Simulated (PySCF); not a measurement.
C$_{3}$H$_{6}$S, charge +1, doublet, SMILES `[CH2][CH+]SC`.

Computed with PySCF, r2SCAN/6-311G**, geometry: GFN2-xTB. No frequency check shows the geometry to be a minimum. GFN2-xTB bond lengths at metals and heavier atoms can be off by up to 0.1 Å and shapes distorted, which carries into these values. GFN2-xTB doesn't know the spin state, so this open-shell geometry is rough.

Cartesian coordinates (Å):

```
C1      -2.1617    0.0821   -0.0001
C2      -0.8864    0.5067    0.0000
S3       0.4284   -0.6157    0.0000
C4       1.8439    0.4769   -0.0001
H5      -2.4169   -0.9664   -0.0002
H6      -2.9826    0.7825    0.0001
H7      -0.6322    1.5579    0.0001
H8       2.7435   -0.1343    0.0000
H9       1.8298    1.1083    0.8881
H10      1.8299    1.1081   -0.8883
```

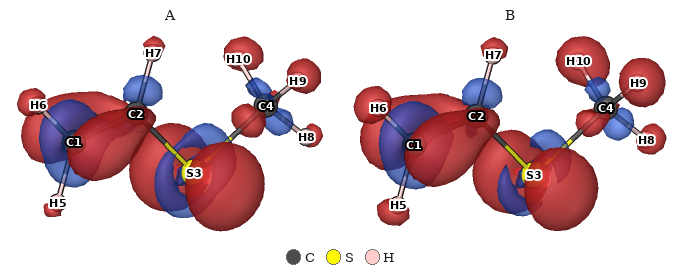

The two Fukui functions at ±0.04 e/Å³ (red positive, blue negative).

**Which panel is f⁻ (electron removed) and which f⁺ (electron added)?**

A is f⁺, B is f⁻. f⁻ (Hirshfeld-condensed) is largest on S3 (0.31) and C1 (0.20); the vertical ionisation energy is 15.57 eV (to the singlet dication, which needn't be its lowest state). f⁺ (Hirshfeld-condensed) is largest on S3 (0.37); the vertical electron affinity is 8.01 eV (to the singlet neutral species, which needn't be its lowest state; rough: the basis has no diffuse functions).

Timing: the PySCF run behind this (10 atoms in its input) took 84 s on one thread of Intel Xeon Platinum 8259CL (Skylake/Cascade Lake). The host was shared with other jobs, which can slow a run.
